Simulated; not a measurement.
## Two runs on Si2H5O3F

System: Si2H5O3F, SMILES O[SiH](O)O[SiH2]F.
Method of the first run: RKS wB97M-V/def2-SVP.

The geometry comes from this level: PBE0-D4/def2-TZVP. Text and figures count atoms from 1; the logs count them from 0 in places.

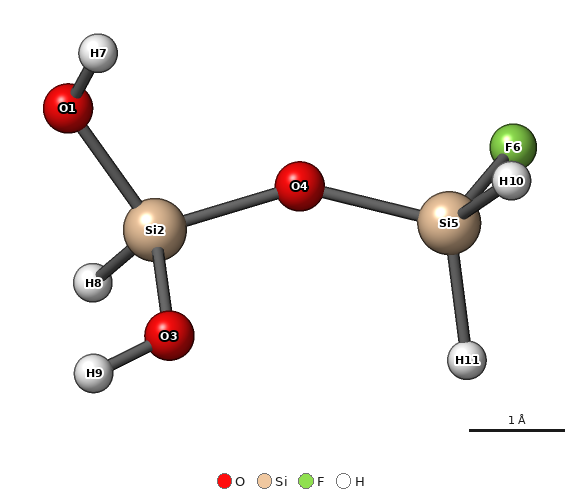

Figure 1. The input geometry (ball-and-stick view, seen at a tilt; atoms are numbered from 1 in the order of the input). Bond lengths as drawn: F–Si 1.59 Å, H–O 0.96 Å, H–Si 1.47 to 1.48 Å and O–Si 1.62 to 1.64 Å.

The input, the first run:
```yaml
crystal:
  periodic: [false, false, false]
  atoms:
    - {symbol: O, position_ang: [-1.717766, -1.065928, 1.356022]}
    - {symbol: Si, position_ang: [-0.231460, -0.901812, 0.710570]}
    - {symbol: O, position_ang: [0.820164, -0.121857, 1.694354]}
    - {symbol: O, position_ang: [-0.280341, 0.013893, -0.630461]}
    - {symbol: Si, position_ang: [0.484991, 1.045441, -1.617896]}
    - {symbol: F, position_ang: [-0.056854, 0.796343, -3.093752]}
    - {symbol: H, position_ang: [-2.238324, -0.277853, 1.519967]}
    - {symbol: H, position_ang: [0.207054, -2.273920, 0.406047]}
    - {symbol: H, position_ang: [0.988507, -0.497351, 2.559528]}
    - {symbol: H, position_ang: [0.148678, 2.438318, -1.255856]}
    - {symbol: H, position_ang: [1.940852, 0.787825, -1.627824]}
basis:
  gaussian: {orbitals: def2-SVP}
hamiltonian: {xc: {name: wB97M-V}}
output: {orbitals: {seedname: orbitals}}
```

Hardware: 4 CPU threads, shared host.

Output (the first run):
```
Functional definition: wB97M-V
  parameter omega = 0.3/bohr
  parameter cx = 0.15
  parameter cx01 = 1.007
  parameter cx10 = 0.259
  parameter css00 = 0.443
  parameter css04 = -1.437
  parameter css10 = -4.535
  parameter css20 = -3.390
  parameter css43 = 4.278
  parameter cos00 = 1.000
  parameter cos10 = 1.358
  parameter cos20 = 2.924
  parameter cos21 = -8.812
  parameter cos60 = -1.390
  parameter cos61 = 9.142
  parameter b = 6.0
  parameter c = 0.01
  gx(w, u) = 1 - cx + cx01*u + cx10*w
  gss(w, u) = css00 + css04*u^4 + css10*w + css20*w^2 + css43*w^4*u^3
  gos(w, u) = cos00 + cos10*w + (cos20 + cos21*u)*w^2 + (cos60 + cos61*u)*w^6
  exchange = spin_sum(e_x_unif_sr(omega)*gx(b97_w, b97_u_x)) + cx*exact_x_sr(omega) + exact_x_lr(omega)
  correlation = spin_sum(e_c_pw_mod_same_spin*gss(b97_w, b97_u_same))
      + integral(e_c_pw_mod_opposite_spin*gos(b97_w_opposite, b97_u_opposite)) + vv10(b, c)
1101 factors; integrals over basis functions are off by at most 1.1e-3 eV
331 factors; integrals over basis functions are off by at most 7.0e-6 eV
mean field evaluation 1: about -24676.9815 eV, gradient 7.1e1 eV
mean field evaluation 2: about -24676.8936 eV, gradient 7.3e1 eV
mean field evaluation 4: about -24685.4802 eV, gradient 1.7e0 eV
mean field evaluation 8: about -24685.5417 eV, gradient 5.6e-2 eV
mean field evaluation 16: about -24685.5417 eV, gradient 6.8e-5 eV
mean field -24685.54171730 eV, -907.1769256498 hartree, gradient 1.8e-5 eV, S^2 0.000000; 0 other end points of the search recorded, 0 dependent functions left out
reference -24685.54176288 eV, -907.1769273245 hartree; 33, 33 occupied and 84, 84 virtual orbitals, 1101 factors
Total energy: -24685.54176288 eV, -907.1769273245 hartree
```

The input of the second run differs as follows (lines with − go, lines with + come):
```diff
-  gaussian: {orbitals: def2-SVP}
+  gaussian: {orbitals: "def2-QZVPP.json"}
```

Predict how the results change.

The total energy of the second run is 432.8 kcal/mol lower, which measures the change of settings and not a stability. The HOMO goes from −11.14 to −11.36 eV. The LUMO goes from 2.84 to 1.30 eV. The basis functions go from 117 to 518.

Output (the second run):
```
Functional definition: wB97M-V
  parameter omega = 0.3/bohr
  parameter cx = 0.15
  parameter cx01 = 1.007
  parameter cx10 = 0.259
  parameter css00 = 0.443
  parameter css04 = -1.437
  parameter css10 = -4.535
  parameter css20 = -3.390
  parameter css43 = 4.278
  parameter cos00 = 1.000
  parameter cos10 = 1.358
  parameter cos20 = 2.924
  parameter cos21 = -8.812
  parameter cos60 = -1.390
  parameter cos61 = 9.142
  parameter b = 6.0
  parameter c = 0.01
  gx(w, u) = 1 - cx + cx01*u + cx10*w
  gss(w, u) = css00 + css04*u^4 + css10*w + css20*w^2 + css43*w^4*u^3
  gos(w, u) = cos00 + cos10*w + (cos20 + cos21*u)*w^2 + (cos60 + cos61*u)*w^6
  exchange = spin_sum(e_x_unif_sr(omega)*gx(b97_w, b97_u_x)) + cx*exact_x_sr(omega) + exact_x_lr(omega)
  correlation = spin_sum(e_c_pw_mod_same_spin*gss(b97_w, b97_u_same))
      + integral(e_c_pw_mod_opposite_spin*gos(b97_w_opposite, b97_u_opposite)) + vv10(b, c)
1757 factors; their error is unknown
406 factors; integrals over basis functions are off by at most 9.2e-6 eV
mean field evaluation 1: about -24693.9569 eV, gradient 8.3e1 eV
mean field evaluation 2: about -24692.2081 eV, gradient 9.2e1 eV
mean field evaluation 4: about -24704.2938 eV, gradient 1.8e0 eV
mean field evaluation 8: about -24704.3087 eV, gradient 3.8e-2 eV
mean field evaluation 16: about -24704.3087 eV, gradient 4.2e-5 eV
mean field -24704.30869662 eV, -907.8665994190 hartree, gradient 4.2e-5 eV, S^2 0.000000; 0 other end points of the search recorded, 0 dependent functions left out
reference -24704.30876333 eV, -907.8666018705 hartree; 33, 33 occupied and 485, 485 virtual orbitals, 1757 factors
Total energy: -24704.30876333 eV, -907.8666018705 hartree
```

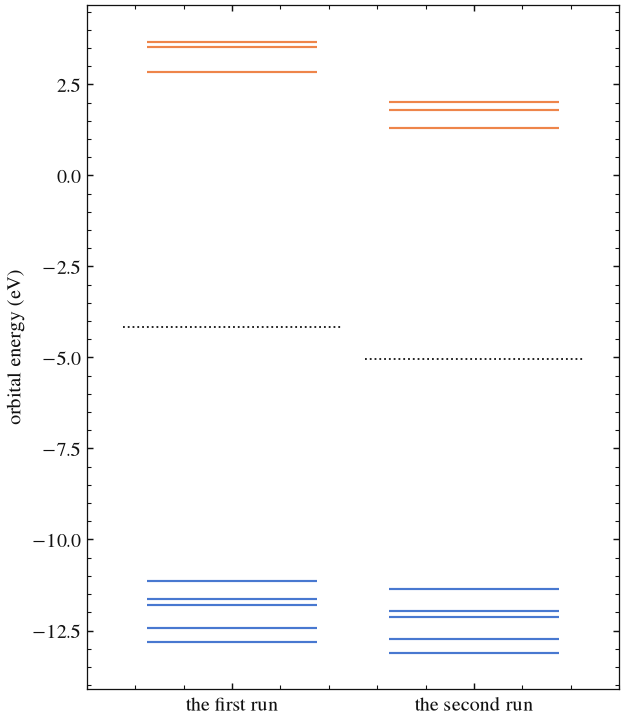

Figure 2. The five highest filled and three lowest empty orbital energies of the two runs; the dotted lines part filled from empty levels. The HOMO–LUMO gap is 13.98 eV in the first run and 12.66 eV in the second run.

The two runs side by side:

| quantity | the first run | the second run |
| --- | --- | --- |
| outcome | converged | converged |
| total energy (hartree) | −907.176927 | −907.866602 |
| HOMO (eV) | −11.14 | −11.36 |
| LUMO (eV) | 2.84 | 1.30 |
| basis functions | 117 | 518 |
| wall time (shared host) | 2.4 s | 9.5 s |
